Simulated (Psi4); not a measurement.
# AlNH3Br (SMILES [NH2][AlH][Br]): PBE/def2-SVPD (density fitting, sweep point 6)

Aim: energy and gradient of AlNH3Br. The job is set up through a Python script.

The results are computed with Psi4 1.11.

### 1 The molecule

AlNH3Br has 6 atoms, charge 0, and is taken as a singlet. As SMILES, `[NH2][AlH][Br]`. Geometry: relaxed at PBE0-D4/def2-TZVP. This is one conformer, not always the lowest.

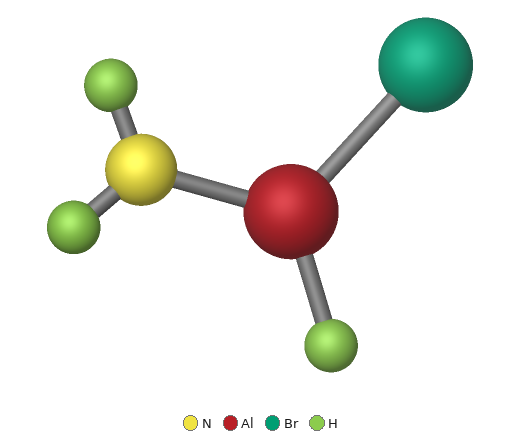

Viewed from a chosen angle; nitrogen yellow, aluminium red, bromine teal, hydrogen green.

### 2 Energy and forces at PBE/def2-SVPD (density fitting, sweep point 6)

Input file albrh3n.py:

```python
import psi4

psi4.set_memory(1600000000)
psi4.set_num_threads(1)
psi4.core.set_output_file('output.dat', False)

molecule = psi4.geometry("""
N     -0.538600     0.312000    -0.787000
Al     0.365200    -0.088000     0.664600
Br     1.477000    -2.053200     0.688500
H     -1.070300     1.158600    -0.909700
H     -0.597900    -0.268200    -1.607800
H      0.406800     0.874700     1.905200
symmetry c1
""")

psi4.set_options({
    'basis': 'def2-SVPD',
    'reference': 'rks',
    'scf_type': 'df',
    'guess': 'sap',
})

e_tot, wfn = psi4.gradient("PBE", return_wfn=True)
print('gradient / Eh bohr^-1')
print(e_tot.np.round(6))
print(f'energy = {wfn.energy():.10f} Eh')
```

Command:

```bash
$ python albrh3n.py
```

output.dat:

```text
[...]
  Running in c1 symmetry.
[...]
  Nuclear repulsion =  205.868110537006402
[...]
  Multiplicity = 1
[...]
  Nalpha       = 29
  Nbeta        = 29
[...]
    Number of basis functions: 109
[...]
   @DF-RKS iter   1: -2871.10467622623219   -2.87110e+03   1.31193e-02 ADIIS/DIIS
[...]
   @DF-RKS iter  13: -2872.22635694019937   -9.54969e-12   1.95445e-09 DIIS
[...]
    Orbital Energies [Eh]
    ---------------------
    Doubly Occupied:
       1A   -480.934391     2A    -61.774020     3A    -55.703493
       4A    -55.701979     5A    -55.701692     6A    -55.403879
       7A    -13.986576     8A     -8.398205     9A     -6.274477
      10A     -6.269062    11A     -6.268098    12A     -3.954526
      13A     -2.564108    14A     -2.559781    15A     -2.556265
      16A     -2.477391    17A     -2.475982    18A     -2.475295
      19A     -2.471217    20A     -2.471157    21A     -0.759010
      22A     -0.697456    23A     -0.445834    24A     -0.408772
      25A     -0.333318    26A     -0.295833    27A     -0.274383
      28A     -0.261314    29A     -0.239606
[...]
  @DF-RKS Final Energy: -2872.22635694019937
   => Energetics <=
    Nuclear Repulsion Energy =            205.8681105370064017
    One-Electron Energy =               -4405.6096947314817953
    Two-Electron Energy =                1444.9399746525818955
    DFT Exchange-Correlation Energy =    -117.4247473983055556
    Empirical Dispersion Energy =           0.0000000000000000
    VV10 Nonlocal Energy =                  0.0000000000000000
    Total Energy =                      -2872.2263569401993664
[...]
 Multipole Moments:
 ------------------------------------------------------------------------------------
     Multipole            Electronic (a.u.)      Nuclear  (a.u.)        Total (a.u.)
 ------------------------------------------------------------------------------------
 L = 1.  Multiply by 2.5417464519 to convert [e a0] to [Debye]
 Dipole X            :          7.2048057           -7.7046604           -0.4998547
 Dipole Y            :        -10.0759738           10.6111981            0.5352243
 Dipole Z            :          3.3343965           -3.7619234           -0.4275269
 Magnitude           :                                                    0.8479970
[...]
  -Total Gradient:
     Atom            X                  Y                   Z
    ------   -----------------  -----------------  -----------------
       1        0.000327691090    -0.000318376282     0.000321792991
       2       -0.004293235440     0.000022835811    -0.009151871275
       3       -0.003119905571     0.005501023424    -0.000079419032
       4        0.006322809454    -0.009911873238     0.001647053448
       5        0.000854447882     0.006792683345     0.009950080017
       6       -0.000043741228    -0.002044681163    -0.002535584946
[...]
```

On the terminal:

```text
gradient / Eh bohr^-1
[[ 3.280e-04 -3.180e-04  3.220e-04]
 [-4.293e-03  2.300e-05 -9.152e-03]
 [-3.120e-03  5.501e-03 -7.900e-05]
 [ 6.323e-03 -9.912e-03  1.647e-03]
 [ 8.540e-04  6.793e-03  9.950e-03]
 [-4.400e-05 -2.045e-03 -2.536e-03]]
energy = -2872.2263569402 Eh
```

It took 8.1 s on 1 thread of Intel Xeon Platinum 8488C (Sapphire Rapids), shared host; peak memory 0.59 GiB.

### 3 Outcome

At PBE/def2-SVPD (density fitting, sweep point 6):

| quantity | value |
| --- | --- |
| total energy | -2872.22636 Eh |
| dipole moment | 2.16 D |
| HOMO energy | -6.52 eV |
| LUMO energy | -1.44 eV |
| HOMO–LUMO gap | 5.08 eV |
| largest force on an atom | 0.621 eV/Å |

In words: The largest force is 0.62 eV/Å: the shape isn't a stationary point for this species at this level.
